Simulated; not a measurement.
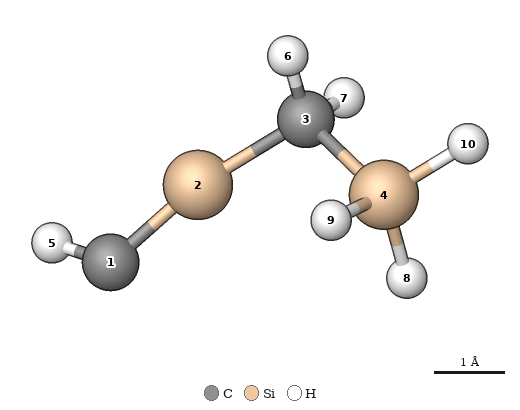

C₂H₆Si₂, before the relaxation. A ball-and-stick model, seen at a tilt.

The run prepares the start of a later molecular dynamics calculation, from a guessed geometry.

These are results of RKS PBE/def2-SVP, not measurements.

Input
```yaml
crystal:
  periodic: [false, false, false]
  atoms:
    - { symbol: C, position_ang: [-2.31126, 1.3498, -1.32188] }
    - { symbol: Si, position_ang: [-0.71372, 0.97264, -0.87947] }
    - { symbol: C, position_ang: [0.88307, 0.27644, -0.15712] }
    - { symbol: Si, position_ang: [0.49701, -1.17077, 1.02871] }
    - { symbol: H, position_ang: [-2.4848, 2.14909, -2.03658] }
    - { symbol: H, position_ang: [1.4297, 1.05625, 0.38575] }
    - { symbol: H, position_ang: [1.54338, -0.07548, -0.9582] }
    - { symbol: H, position_ang: [-0.22358, -2.19074, 0.26419] }
    - { symbol: H, position_ang: [-0.36107, -0.65274, 2.09631] }
    - { symbol: H, position_ang: [1.74126, -1.71449, 1.5783] }
basis:
  gaussian: { orbitals: def2-SVP }
hamiltonian:
  xc: pbe
relax:
  f_tol: 0.02
  max_steps: 40
```

Launched with:
```bash
dft run input.yaml --threads 2 --pin off --max-ram 3072MiB --backend cpu --events-out ev --progress --plain --runs-dir out
```

Predict the outcome.

Over 8 geometry steps the energy falls by 0.539 eV. The largest force component goes from 1.7 to 0.006 eV/Å. The atom that moves furthest after the best rigid fit is H5 (0.92 Å). Largest moves by element: H 0.92 Å, Si 0.58 Å, C 0.46 Å. Some distances before and after: Si4–H10 1.465 → 1.509 Å, C1–Si2 1.700 → 1.657 Å, Si4–H8 1.464 → 1.501 Å, C3–H6 1.096 → 1.111 Å. Among the angles between lasting bonds that change: C1–Si2–C3 167.8° → 132.5°, Si2–C1–H5 119.0° → 148.3°. The run took 24 s on 2 threads of Arm Neoverse N1, on a shared host, peak memory 0.12 GiB.

The structure at the end:

```xyz
10

C    -1.9452    1.1673   -1.1217
Si   -0.2909    1.2681   -1.1377
C     1.0553    0.3294   -0.1996
Si    0.3102   -1.0399    0.9016
H    -2.9063    1.5325   -1.5055
H     1.6288    1.0552    0.4149
H     1.7653   -0.1060   -0.9340
H    -0.4317   -2.0256    0.0474
H    -0.6125   -0.4264    1.9133
H     1.4269   -1.7546    1.6212
```

The end point in the same view:

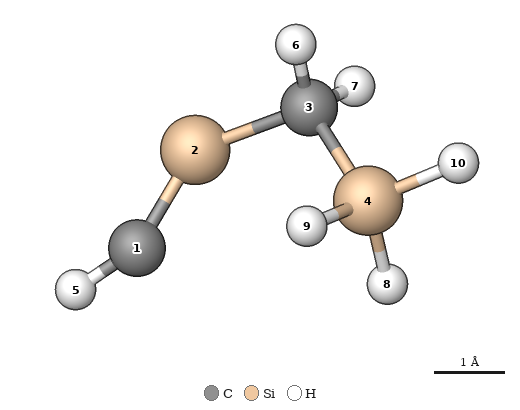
